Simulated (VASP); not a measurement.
# Ni: workfunction calculation (part 1 of 3)

- system: Ni (slab, 9 atoms in the cell)
- method: Kohn-Sham DFT of a periodic cell, PBE with D3(BJ), VASP PAW PBE potentials, recommended (VASP 6.6.1)

The run did not end well. It belongs to a series of runs on one base structure; here: ladder = pbe-d3bj.

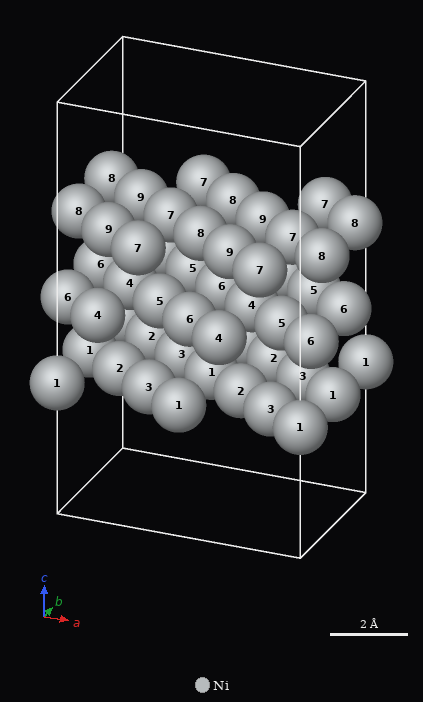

The structure as given in the input (spheres-only view of the 2 × 2 repeat of the cell, with the vacuum cut short, seen slightly off an axis; atoms are numbered from 1 in the order of the input).

## INCAR
```
  PREC = Accurate
  ENCUT = 520
  EDIFF = 1E-6
  ISMEAR = 1
  SIGMA = 0.1
  LREAL = F
  LASPH = T
  NELM = 100
  ALGO = Normal
  ISIF = 2
  LWAVE = F
  LCHARG = T
  ISPIN = 2
  MAGMOM = 0.7 0.7 0.7 0.7 0.7 0.7 0.7 0.7 0.7
  LORBIT = 11
  LMAXMIX = 4
  LDIPOL = T
  IDIPOL = 3
  DIPOL = 0.5 0.5 0.500
  GGA = PE
  IVDW = 12
  LELF = T
  LVHAR = T
  LVACPOTAV = T
  KPAR = 2
```

## KPOINTS
```
regular mesh
0
Gamma
  9 9 1
```

## POSCAR
```
Ni                                      
1.0
    3.6878305700      2.1291700200      0.0000000000
   -3.6878305700      2.1291700200      0.0000000000
    0.0000000000      0.0000000000     27.6647905100
  Ni            
     9
Selective dynamics
Direct
     0.0000000000000000    0.0000000000000000    0.4274386199999967   F   F   F
     0.3333330000000032    0.6666669999999968    0.4274386199999967   F   F   F
     0.6666669999999968    0.3333330000000032    0.4274386199999967   F   F   F
     0.3333330000000032    0.0000000000000000    0.4999999752473668   T   T   T
     0.6666669999999968    0.6666669999999968    0.4999999752473668   T   T   T
     0.0000000000000000    0.3333330000000032    0.4999999752473668   T   T   T
     0.6666669999999968    1.0000000000000000    0.5725180773935443   T   T   T
     1.0000000000000000    0.6666669999999968    0.5725180773935443   T   T   T
     0.3333330000000032    0.3333330000000032    0.5725180773935443   T   T   T
```

Launch command:
```bash
cat potpaw_PBE.64/Ni/POTCAR > POTCAR
mpirun -np 2 vasp_std > vasp.out
```

## OSZICAR
```
N       E                     dE             d eps       ncg     rms          rms(c)
DAV:   1     0.604709582638E+03    0.60471E+03   -0.37681E+04  2736   0.148E+03
DAV:   2    -0.158029960779E+02   -0.62051E+03   -0.59813E+03  2783   0.340E+02
DAV:   3    -0.530098185947E+02   -0.37207E+02   -0.35480E+02  3033   0.122E+02
DAV:   4    -0.537317041566E+02   -0.72189E+00   -0.71814E+00  3174   0.189E+01
DAV:   5    -0.537440883431E+02   -0.12384E-01   -0.12383E-01  3927   0.160E+00    0.289E+01
DAV:   6    -0.553817900894E+02   -0.16377E+01   -0.98700E+01  2988   0.120E+02    0.431E+01
DAV:   7    -0.554756247700E+02   -0.93835E-01   -0.61706E+01  3053   0.155E+02    0.336E+01
DAV:   8    -0.451113625962E+02    0.10364E+02   -0.16230E+01  3716   0.610E+01    0.738E+00
DAV:   9    -0.471275721351E+02   -0.20162E+01   -0.10877E+01  3566   0.466E+01    0.207E+01
DAV:  10    -0.458241305984E+02    0.13034E+01   -0.47316E+00  3371   0.450E+01    0.110E+01
DAV:  11    -0.454281992127E+02    0.39593E+00   -0.14464E+00  3396   0.226E+01    0.475E+00
DAV:  12    -0.454123819040E+02    0.15817E-01   -0.49514E-01  2943   0.711E+00    0.276E+00
DAV:  13    -0.454282981934E+02   -0.15916E-01   -0.77592E-02  3283   0.276E+00    0.264E+00
DAV:  14    -0.454280219461E+02    0.27625E-03   -0.26804E-02  2938   0.264E+00    0.136E+00
DAV:  15    -0.454353768400E+02   -0.73549E-02   -0.50329E-02  4083   0.334E+00    0.135E+00
DAV:  16    -0.454355309678E+02   -0.15413E-03   -0.15077E-02  3116   0.174E+00    0.971E-01
DAV:  17    -0.454339875785E+02    0.15434E-02   -0.78238E-03  3703   0.151E+00    0.330E-01
DAV:  18    -0.454317062600E+02    0.22813E-02   -0.45304E-03  3195   0.691E-01    0.170E-01
DAV:  19    -0.454260942884E+02    0.56120E-02   -0.29705E-03  2836   0.478E-01    0.141E-01
DAV:  20    -0.454180572452E+02    0.80370E-02   -0.16161E-03  2854   0.503E-01    0.188E-01
DAV:  21    -0.454158336961E+02    0.22235E-02   -0.59015E-04  3035   0.244E-01    0.150E-01
DAV:  22    -0.454177427411E+02   -0.19090E-02   -0.46715E-04  2766   0.191E-01    0.125E-01
DAV:  23    -0.454238237737E+02   -0.60810E-02   -0.22221E-04  3002   0.153E-01    0.105E-01
DAV:  24    -0.454310846088E+02   -0.72608E-02   -0.37859E-04  2878   0.199E-01    0.568E-02
DAV:  25    -0.454380679208E+02   -0.69833E-02   -0.24889E-04  2936   0.101E-01    0.598E-02
DAV:  26    -0.454422435515E+02   -0.41756E-02   -0.35102E-04  2973   0.134E-01    0.340E-02
DAV:  27    -0.454435362718E+02   -0.12927E-02   -0.12898E-04  2881   0.736E-02    0.183E-02
DAV:  28    -0.454442258125E+02   -0.68954E-03   -0.31729E-05  2742   0.397E-02    0.983E-03
DAV:  29    -0.454449977205E+02   -0.77191E-03   -0.32594E-05  2721   0.262E-02    0.186E-02
DAV:  30    -0.454453448504E+02   -0.34713E-03   -0.10043E-05  2521   0.305E-02    0.657E-03
DAV:  31    -0.454457139953E+02   -0.36914E-03   -0.83372E-06  2535   0.118E-02    0.390E-03
DAV:  32    -0.454459500639E+02   -0.23607E-03   -0.24109E-06  2069   0.788E-03    0.592E-03
DAV:  33    -0.454461405047E+02   -0.19044E-03   -0.11259E-06  1907   0.661E-03    0.699E-03
DAV:  34    -0.454462905042E+02   -0.15000E-03   -0.77840E-07  1900   0.878E-03    0.415E-03
DAV:  35    -0.454463760094E+02   -0.85505E-04   -0.66009E-07  1774   0.889E-03    0.318E-03
DAV:  36    -0.454464349097E+02   -0.58900E-04   -0.47768E-07  1829   0.399E-03    0.168E-03
DAV:  37    -0.454464704557E+02   -0.35546E-04   -0.36640E-07  1753   0.175E-03    0.730E-04
DAV:  38    -0.454464779101E+02   -0.74544E-05   -0.36712E-08  1735   0.119E-03    0.888E-04
DAV:  39    -0.454464814015E+02   -0.34914E-05   -0.15797E-08  1630   0.141E-03    0.537E-04
DAV:  40    -0.454464859708E+02   -0.45693E-05   -0.16686E-08  1614   0.925E-04    0.388E-04
DAV:  41    -0.454464890672E+02   -0.30963E-05   -0.20485E-08  1649   0.708E-04    0.103E-04
DAV:  42    -0.454464898910E+02   -0.82384E-06   -0.32707E-09  1631   0.405E-04
   1 F= -.48243182E+02 E0= -.48245272E+02  d E =0.627092E-02  mag=     6.3988
```

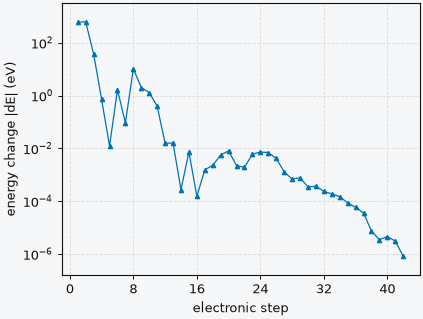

Convergence of the self-consistent field: energy change |dE| against the electronic step. It takes 42 electronic steps. The density is held fixed in the first few steps, and dE rises again when its update begins.

## Parts of OUTCAR
```
PREC = Accurate
   ENCUT = 520
   EDIFF = 1E-6
   ISMEAR = 1
   LREAL = F
   LASPH = T
   NELM = 100
   ISIF = 2
   ISPIN = 2
   LORBIT = 11
   GGA = PE
   IVDW = 12
 IVDW          = 12
 VDW_S6        =  1.00000000  s6, scaling of the dipole-dipole dispersion
 VDW_S8        =  0.78750002  s8, scaling of the dipole-quadrupole dispersion
 VDW_A1        =  0.42890000  a1, scaling of the critical radii
 VDW_A2        =  4.44070005  a2, offset of the critical radii
 VDW_RADIUS    = 50.20216178  two-body interaction cutoff (in Angstroms)
 VDW_CNRADIUS  = 21.16708996  CN, coordination number cutoff (in Angstroms)

 ion  position               nearest neighbor table
   1  0.000  0.000  0.427-   4 2.46   6 2.46   5 2.46   3 2.46   2 2.46   2 2.46   3 2.46   3 2.46
                             2 2.46
   2  0.333  0.667  0.427-   4 2.46   6 2.46   5 2.46   1 2.46   3 2.46   3 2.46   1 2.46   1 2.46
                             3 2.46
   3  0.667  0.333  0.427-   6 2.46   4 2.46   5 2.46   1 2.46   2 2.46   2 2.46   1 2.46   1 2.46
                             2 2.46
   4  0.333  0.000  0.500-   9 2.46   8 2.46   7 2.46   2 2.46   1 2.46   3 2.46   6 2.46   5 2.46
                             5 2.46   6 2.46   6 2.46   5 2.46
   5  0.667  0.667  0.500-   7 2.46   8 2.46   9 2.46   1 2.46   3 2.46   2 2.46   4 2.46   6 2.46
                             6 2.46   4 2.46   4 2.46   6 2.46
   6  0.000  0.333  0.500-   9 2.46   7 2.46   8 2.46   3 2.46   1 2.46   2 2.46   4 2.46   5 2.46
                             5 2.46   4 2.46   4 2.46   5 2.46
   7  0.667  0.000  0.573-   5 2.46   6 2.46   4 2.46   8 2.46   9 2.46   9 2.46   8 2.46   8 2.46
                             9 2.46
   8  0.000  0.667  0.573-   5 2.46   4 2.46   6 2.46   7 2.46   9 2.46   9 2.46   7 2.46   7 2.46
                             9 2.46
   9  0.333  0.333  0.573-   4 2.46   6 2.46   5 2.46   8 2.46   7 2.46   7 2.46   8 2.46   7 2.46
                             8 2.46

  LATTYP: Found a hexagonal cell.
 ALAT       =     4.2583399685
 C/A-ratio  =     6.4966138718

  Lattice vectors:

 A1 = (   3.6878305700,   2.1291700200,   0.0000000000)
 A2 = (  -3.6878305700,   2.1291700200,   0.0000000000)
 A3 = (   0.0000000000,   0.0000000000,  27.6647905100)

Analysis of symmetry for initial positions (statically):
=====================================================================
 Subroutine PRICEL returns following result:

  LATTYP: Found a hexagonal cell.
 ALAT       =     2.4585512961
 C/A-ratio  =    11.2524764296

  Lattice vectors:

 A1 = (  -1.2292719396,  -2.1291700200,   0.0000000000)
 A2 = (   2.4585512548,   0.0000000000,   0.0000000000)
 A3 = (   0.0000000000,   0.0000000000,  27.6647905100)

   3 primitive cells build up your supercell.

 Routine SETGRP: Setting up the symmetry group for a
 hexagonal supercell.

 Subroutine GETGRP returns: Found  6 space group operations
 (whereof  6 operations were pure point group operations)
 out of a pool of 24 trial point group operations.

The static configuration has the point symmetry C_3v.

Analysis of symmetry for dynamics (positions and initial velocities):
=====================================================================
 Subroutine PRICEL returns following result:

  LATTYP: Found a hexagonal cell.
 ALAT       =     2.4585512961
 C/A-ratio  =    11.2524764296

  Lattice vectors:

 A1 = (  -1.2292719396,  -2.1291700200,   0.0000000000)
 A2 = (   2.4585512548,   0.0000000000,   0.0000000000)
 A3 = (   0.0000000000,   0.0000000000,  27.6647905100)

   3 primitive cells build up your supercell.

 Routine SETGRP: Setting up the symmetry group for a
 hexagonal supercell.

 Subroutine GETGRP returns: Found  6 space group operations
 (whereof  6 operations were pure point group operations)
 out of a pool of 24 trial point group operations.

The dynamic configuration has the point symmetry C_3v.

Analysis of constrained symmetry for selective dynamics:
=====================================================================
 Subroutine PRICEL returns following result:

  LATTYP: Found a hexagonal cell.
 ALAT       =     2.4585512961
 C/A-ratio  =    11.2524764296

  Lattice vectors:

 A1 = (  -1.2292719396,  -2.1291700200,   0.0000000000)
 A2 = (   2.4585512548,   0.0000000000,   0.0000000000)
 A3 = (   0.0000000000,   0.0000000000,  27.6647905100)

   3 primitive cells build up your supercell.

 Routine SETGRP: Setting up the symmetry group for a
 hexagonal supercell.

 Subroutine GETGRP returns: Found  6 space group operations
 (whereof  6 operations were pure point group operations)
 out of a pool of 24 trial point group operations.

The constrained configuration has the point symmetry C_3v.

Analysis of structural, dynamic, and magnetic symmetry:
=====================================================================
 Subroutine PRICEL returns following result:

  LATTYP: Found a hexagonal cell.
 ALAT       =     2.4585512961
 C/A-ratio  =    11.2524764296

  Lattice vectors:

 A1 = (  -1.2292719396,  -2.1291700200,   0.0000000000)
 A2 = (   2.4585512548,   0.0000000000,   0.0000000000)
 A3 = (   0.0000000000,   0.0000000000,  27.6647905100)

   3 primitive cells build up your supercell.

 Routine SETGRP: Setting up the symmetry group for a
 hexagonal supercell.

 Subroutine GETGRP returns: Found  6 space group operations
 (whereof  6 operations were pure point group operations)
 out of a pool of 24 trial point group operations.

The overall configuration has the point symmetry C_3v.

 Subroutine INISYM returns: Found  6 space group operations
 (whereof  6 operations are pure point group operations),
 and found     3 'primitive' translations

----------------------------------------------------------------------------------------

                                     Primitive cell

  volume of cell :     144.8161

  direct lattice vectors                    reciprocal lattice vectors
    -1.229271940 -2.129170020  0.000000000     0.000000000 -0.469666579  0.000000000
     2.458551255  0.000000000  0.000000000     0.406743605 -0.234832585  0.000000000
     0.000000000  0.000000000 27.664790510     0.000000000  0.000000000  0.036147030

  length of vectors
     2.458551296  2.458551255 27.664790510     0.469666579  0.469666587  0.036147030

  position of ions in fractional coordinates (direct lattice)
     0.000000000  0.000000000  0.427438620
     0.666667000  0.333334000  0.499999975
     0.333333000  0.666669000  0.572518077

  ion indices of the primitive-cell ions
   primitive index   ion index
                 1           1
                 2           4
                 3           7

----------------------------------------------------------------------------------------

 KPOINTS: regular mesh

Automatic generation of k-mesh.
 Grid dimensions read from file:
 generate k-points for:    9    9    1

 Generating k-lattice:

  Cartesian coordinates                     Fractional coordinates (reciprocal lattice)
     0.015064563  0.026092588  0.000000000     0.111111111  0.000000000  0.000000000
    -0.015064563  0.026092588  0.000000000     0.000000000  0.111111111  0.000000000
     0.000000000  0.000000000  0.036147030     0.000000000  0.000000000  1.000000000

  Length of vectors
     0.030129125  0.030129125  0.036147030

  Shift w.r.t. Gamma in fractional coordinates (k-lattice)
     0.000000000  0.000000000  0.000000000

 Subroutine IBZKPT returns following result:
 ===========================================

 Found     12 irreducible k-points:

 Following reciprocal coordinates:
            Coordinates               Weight
  0.000000  0.000000  0.000000      1.000000
  0.111111 -0.000000  0.000000      6.000000
  0.222222  0.000000  0.000000      6.000000
  0.333333 -0.000000  0.000000      6.000000
  0.444444  0.000000  0.000000      6.000000
  0.111111  0.111111  0.000000      6.000000
  0.222222  0.111111  0.000000     12.000000
  0.333333  0.111111  0.000000     12.000000
  0.444444  0.111111  0.000000      6.000000
  0.222222  0.222222  0.000000      6.000000
  0.333333  0.222222  0.000000     12.000000
  0.333333  0.333333  0.000000      2.000000
```

Cost: the VASP run behind this lasted 19 min of wall time on 2 MPI ranks of AMD EPYC 7R13 (Zen 3). The host was shared with other jobs, which can slow a run.
